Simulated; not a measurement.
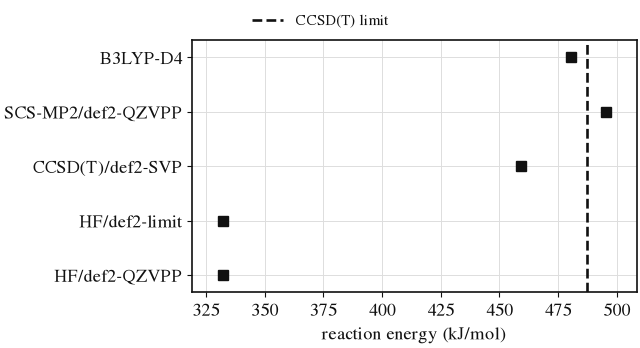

Electronic reaction energy of C₂H₆AlClS (C[S][Al]([CH3])[Cl]) → CH₄AlClS (C[S][AlH][Cl]) + CH₂ ([CH2]) [triplet] (SMILES in brackets) at several levels (functionals in def2-TZVPP unless a basis is named), isolated molecules at PBE0-D4 triple-zeta geometries, minima by their frequencies, no zero-point or thermal terms. The line is frozen-core CCSD(T) at the basis limit (MP2 extrapolated from triple and quadruple zeta, plus CCSD(T) less MP2 in a smaller set). The distance of SCS-MP2/def2-QZVPP and CCSD(T)/def2-SVP to the limit includes basis error. The limit lies 12.7 kJ/mol from CCSD(T)/def2-TZVPP, so the line itself is uncertain by a part of that.

**What range do the values span, the line included?**

From 332.1 kJ/mol (HF/def2-limit) to 495.4 kJ/mol (SCS-MP2/def2-QZVPP).

**Give the values.**

```
             level  kJ/mol  less CCSD(T) limit
          B3LYP-D4   480.4                −7.0
SCS-MP2/def2-QZVPP   495.4                 8.1
  CCSD(T)/def2-SVP   459.3               −28.0
     HF/def2-limit   332.1              −155.3
     HF/def2-QZVPP   332.1              −155.3
     CCSD(T) limit   487.3                 0.0
```

Known limits of this run: one conformer of each flexible molecule; other spin states of the triplet species weren't compared here.
